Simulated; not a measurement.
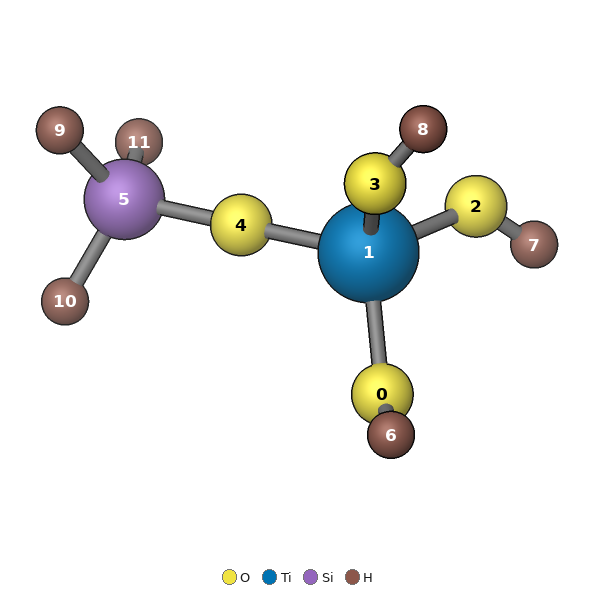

Starting geometry of the run. Atoms are numbered from 0, in the order of the input.

Input file:

```yaml
crystal:
  periodic: [false, false, false]
  atoms:
    - {symbol: O, position_ang: [-1.764299, -1.468099, -0.332013]}
    - {symbol: Ti, position_ang: [-0.596316, -0.484180, 0.612994]}
    - {symbol: O, position_ang: [0.335854, -1.558609, 1.709300]}
    - {symbol: O, position_ang: [-1.495595, 0.724191, 1.590635]}
    - {symbol: O, position_ang: [0.529839, 0.360707, -0.507591]}
    - {symbol: Si, position_ang: [1.520322, 1.169096, -1.519693]}
    - {symbol: H, position_ang: [-2.719587, -1.425936, -0.387018]}
    - {symbol: H, position_ang: [0.303803, -2.507465, 1.835382]}
    - {symbol: H, position_ang: [-1.523828, 0.872899, 2.536324]}
    - {symbol: H, position_ang: [1.343426, 2.635022, -1.341323]}
    - {symbol: H, position_ang: [1.207378, 0.812121, -2.929194]}
    - {symbol: H, position_ang: [2.936105, 0.815053, -1.233803]}
basis:
  gaussian: {orbitals: "6-31G*"}
hamiltonian: {xc: {name: r2SCAN}}
md: {timestep: 1 fs, n_steps: 30, ensemble: nve, temperature: 700, initial_velocities: maxwell_boltzmann, seed: 593}
```

It was started with:

```sh
dft run in.yaml --threads 4 --pin off --events-out ev --progress --plain --max-ram 11315MiB
```

What the program printed (its end):

```
mean field -39277.45339800 eV, -1443.4197891625 hartree, gradient 9.2e-6 eV, S^2 0.000000; 1 other end points of the search recorded, 0 dependent functions left out
the calculation of the forces begins
reference -39277.45343063 eV, -1443.4197903615 hartree; 37, 37 occupied and 90, 90 virtual orbitals, 1428 factors
md step    30: t =    30.00 fs  T =   419.9 K  F+E_penalty+E_count = -39277.45339800 eV  E_kin = 0.542734 eV  conserved = -39276.91066424 eV  (33 SCF iters)
Total energy: -39277.45343063 eV, -1443.4197903615 hartree
Atom 0 at    -1.728327    -1.547165    -0.407376 Å, force    -0.240013     0.946716    -0.346153 eV/Å
Atom 1 at    -0.634599    -0.480588     0.601724 Å, force     2.449773    -1.567265     0.523450 eV/Å
Atom 2 at     0.310579    -1.627919     1.746182 Å, force    -1.066344     0.413710    -0.685521 eV/Å
Atom 3 at    -1.352503     0.814849     1.578469 Å, force    -0.870820     0.331420     0.612676 eV/Å
Atom 4 at     0.652136     0.425357    -0.296932 Å, force    -0.248119    -0.546121    -0.161156 eV/Å
Atom 5 at     1.444976     1.164629    -1.561303 Å, force    -0.515318    -0.829335     0.725115 eV/Å
Atom 6 at    -2.277835    -1.162197    -1.125488 Å, force     0.237693    -0.399170     0.459431 eV/Å
Atom 7 at     0.065087    -2.561035     1.925288 Å, force     0.046311     0.601029    -0.244037 eV/Å
Atom 8 at    -1.564175     0.727249     2.523985 Å, force     0.039857     0.061935    -0.200193 eV/Å
Atom 9 at     0.911411     2.526287    -1.470372 Å, force     0.234588     0.607620    -0.425354 eV/Å
Atom 10 at     1.014291     0.456184    -2.799652 Å, force     0.146656     0.219434    -0.214420 eV/Å
Atom 11 at     2.933714     1.059061    -1.418579 Å, force    -0.214265     0.160028    -0.043839 eV/Å
Dipole moment:    -0.355713    -0.057563    -0.057337 e Å
```

Self-consistency was reached.

A run of the calculation behind this (12 atoms in its input) took 2 min of wall time on 4 threads of Arm Neoverse V2. The host was shared, and the program was a development build.
